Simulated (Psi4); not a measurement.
BH2Cl: property calculation

BH2Cl, set up with PW91/3ZaPa-NR, UKS (Psi4 1.11).

The geometry comes from this level: GFN2-xTB.

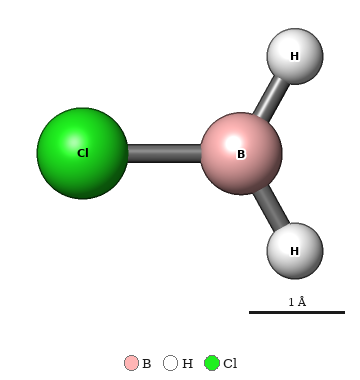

*The structure (ball-and-stick view, seen on its broad side).*

### Input file (calc.py)
```python
import psi4

psi4.set_memory('1600 MB')
psi4.set_num_threads(1)
psi4.core.set_output_file('psi4.out', False)

geom = psi4.geometry("""
B      0.069310     0.114420    -0.000410
H      1.240090     0.070720     0.015540
H     -0.512130     1.131590    -0.018950
Cl    -0.797280    -1.316740     0.003830
units angstrom
no_reorient
no_com
""")

psi4.set_options(dict(reference='uks', scf_type='cd', cholesky_tolerance=1e-06))

e, wfn = psi4.energy("pw91/3ZaPa-NR", return_wfn=True)
psi4.oeprop(wfn, "ESP_AT_NUCLEI", "LOWDIN_CHARGES", "MAYER_INDICES", "WIBERG_LOWDIN_INDICES", title="PW91")
print('E =', round(e, 9))
```

Run as:
```bash
python calc.py
```

### Output
```
=> Loading Basis Set <=

    Name: 3ZAPA-NR
    Role: ORBITAL
    Keyword: BASIS

         ---------------------------------------------------------
                                   SCF
                              UKS Reference
                        1 Threads,   1525 MiB Core
         ---------------------------------------------------------

  ==> Geometry <==

    Molecular point group: c1
    Full point group: C1

    Geometry (in Angstrom), charge = 0, multiplicity = 1:

       Center              X                  Y                   Z               Mass
    ------------   -----------------  -----------------  -----------------  -----------------
         B            0.069310000000     0.114420000000    -0.000410000000    11.009305360000
         H            1.240090000000     0.070720000000     0.015540000000     1.007825032230
         H           -0.512130000000     1.131590000000    -0.018950000000     1.007825032230
         CL          -0.797280000000    -1.316740000000     0.003830000000    34.968852682000

  Running in c1 symmetry.

  Rotational constants: A =      7.97098  B =      0.20057  C =      0.19564 [cm^-1]
  Rotational constants: A = 238963.96668  B =   6012.81679  C =   5865.23561 [MHz]
  Nuclear repulsion =   38.958045577157087

  Charge       = 0
  Multiplicity = 1
  Electrons    = 24
  Nalpha       = 12
  Nbeta        = 12

  ==> Algorithm <==

  SCF Algorithm Type is CD.
  DIIS enabled.
  MOM disabled.
  Fractional occupation disabled.
  Guess Type is SAD.
  Energy threshold   = 1.00e-06
  Density threshold  = 1.00e-06
  Integral threshold = 1.00e-12

  ==> Primary Basis <==

  Basis Set: 3ZAPA-NR
    Blend: 3ZAPA-NR
    Number of shells: 45
    Number of basis functions: 123
    Number of Cartesian functions: 138
    Spherical Harmonics?: true
    Max angular momentum: 3

  ==> DFT Potential <==

   => LibXC <=

    Version 7.1.2

   => Composite Functional: PW91 <=

    PW91 GGA Exchange-Correlation Functional

    Deriv               =              1
    GGA                 =           TRUE
    Meta                =          FALSE

    Exchange Hybrid     =          FALSE
    MP2 Hybrid          =          FALSE

   => Exchange Functionals <=

    1.0000    XC_GGA_X_PW91

   => Correlation Functionals <=

    1.0000    XC_GGA_C_PW91

   => LibXC Density Thresholds  <==

    XC_GGA_C_PW91:  1.00E-12
    XC_GGA_X_PW91:  1.00E-15

   => Molecular Quadrature <=

    Radial Scheme          =       TREUTLER
    Pruning Scheme         =           NONE
    Nuclear Scheme         =       TREUTLER

    Blocking Scheme        =         OCTREE
    BS radius alpha        =              1
    Pruning alpha          =              1
    Radial Points          =             75
    Spherical Points       =            302
    Total Points           =          88514
    Total Blocks           =            720
    Max Points             =            254
    Max Functions          =            123
    Weights Tolerance      =       1.00E-15

  ==> Integral Setup <==
```

### Standard output
```
Traceback (most recent call last):
  [frames left out]
RuntimeError:
Fatal Error: Not enough memory for CD.
```

### What the run reported

- outcome: refused by the program
- hardware: 1 thread of Intel Xeon (Granite Rapids), 64 GiB of memory available, shared host

### Diagnosis

Settings chosen away from the usual ones: cholesky_tolerance set to 1e-06. The program refused the input: “Fatal Error: Not enough memory for CD.”

Run time: the Psi4 run behind this (4 atoms in its input) lasted 7.8 s of wall time on one thread of Intel Xeon 6975P-C (Granite Rapids). The machine was shared, so the time is rough.
